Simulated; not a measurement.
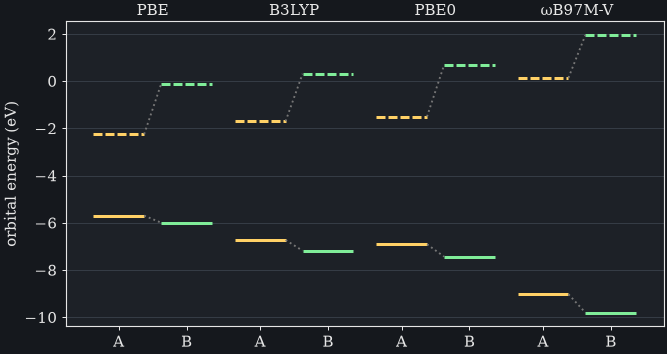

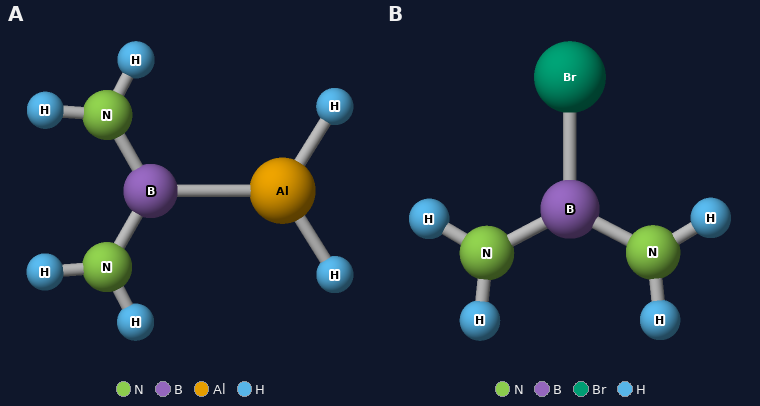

One change: A, AlBN₂H₆ (SMILES N[B](N)[AlH2]), becomes B, BN₂H₄Br (SMILES NB(N)Br). AlH₂ on B is replaced by Br. HOMO (solid) and LUMO (dashed) computed in def2-TZVPP at PBE0-D4/def2-TZVP geometries, both minima by their frequencies, gas phase. Empty levels above zero depend strongly on the basis.

Q: What does the change do to HOMO and LUMO?

A: PBE: the HOMO falls by 0.30 eV, the LUMO rises by 2.13 eV, and the separation goes from 3.45 to 5.87 eV. B3LYP: the HOMO falls by 0.45 eV, the LUMO rises by 2.01 eV, and the separation goes from 5.03 to 7.49 eV. PBE0: the HOMO falls by 0.52 eV, the LUMO rises by 2.17 eV, and the separation goes from 5.41 to 8.10 eV. ωB97M-V: the HOMO falls by 0.78 eV, the LUMO rises by 1.81 eV, and the separation goes from 9.17 to 11.76 eV.

Q: Do the functionals agree on the effect?

A: They agree on the direction for both levels; the HOMO shift lies between −0.78 and −0.30 eV and the LUMO shift between 1.81 and 2.17 eV, while the separations themselves differ by up to 5.9 eV between functionals.
